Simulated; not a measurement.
# Electrostatic potential of 1T-CaF₂ bilayer

1T-CaF₂ bilayer between vacuum on both sides (PBE-D4, 18 × 18 k-points in the plane). The curve is the electrostatic potential energy of an electron, averaged over planes parallel to the surface; zero is the valence edge.

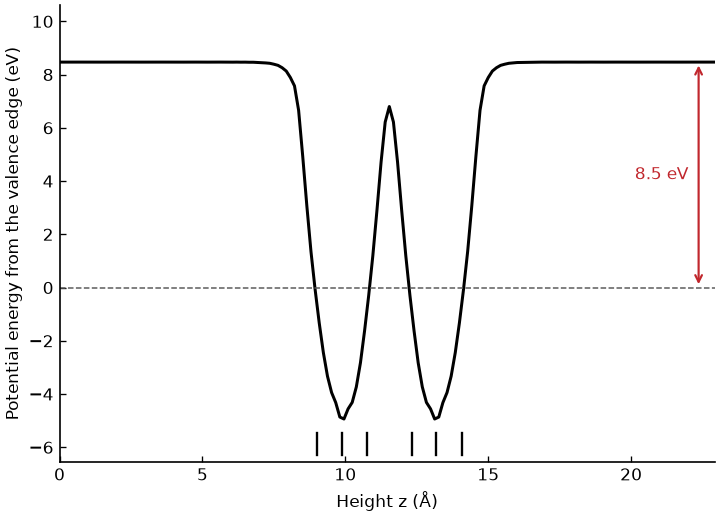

Away from the layers the potential is flat, and its height above the valence edge is the ionisation energy: 8.5 eV on both faces. The ticks at the foot mark the six atomic layers, 5.1 Å from the first to the last. Near the atoms the curve depends on how their cores are smoothed; only its flat parts count here. PBE puts the valence edge too high as a rule, so measured ionisation energies tend to be larger. Whether such a sheet can be made isn't tested here.

Values given without a source come from calculations.

Cost of the run (SCF, bands and DOS, PBE-D4, CaF2, 6 atoms, k-mesh 18×18×1, cutoff 420 eV): 15 s of wall time on 4 threads of Intel Xeon Platinum 8488C (Sapphire Rapids), shared host.
